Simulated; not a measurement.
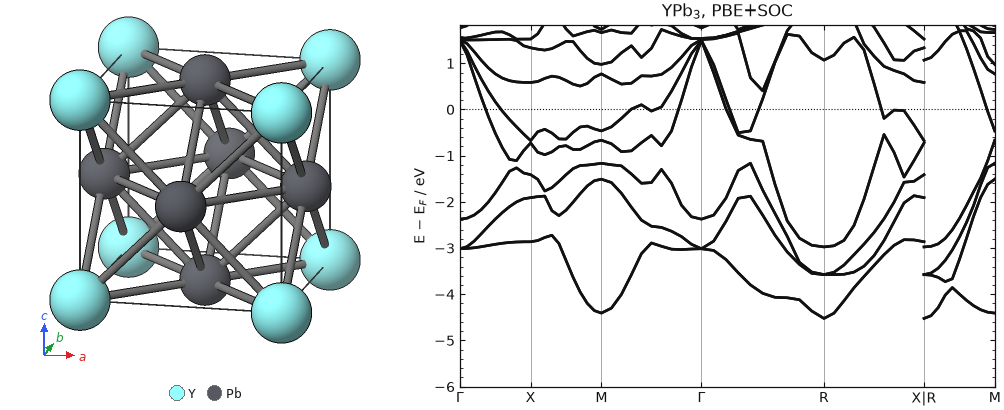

Band structure, beside the structure. Energies are counted from the Fermi level.

The material is YPb₃, space group Pm-3m, 4 atoms in the cell, AuCu3 type.

DFT PBE, spin-orbit coupling, plane waves, PAW, 6×6×6 k mesh, 420 eV cutoff, Gaussian smearing of 0.05 eV.

> Metal, semiconductor or insulator?

A metal: 4 spinor bands cross the Fermi level along this path (the two partners of a degenerate pair count as two).

> Which levels at M lie nearest to the Fermi level?

At M the nearest levels lie 0.47 eV below and 0.77 eV above the Fermi level.

> On which lines of the path do bands cross the Fermi level?

Bands cross the Fermi level on Γ–X, M–Γ, Γ–R, R–X and R–M, and not on X–M.

Run time: the PBE single point with spin-orbit coupling behind this (4 atoms in its input) took 55 s on 8 threads of Arm Neoverse N1, with a peak memory of 1.4 GiB. The host was shared with other jobs. The program was a development build.
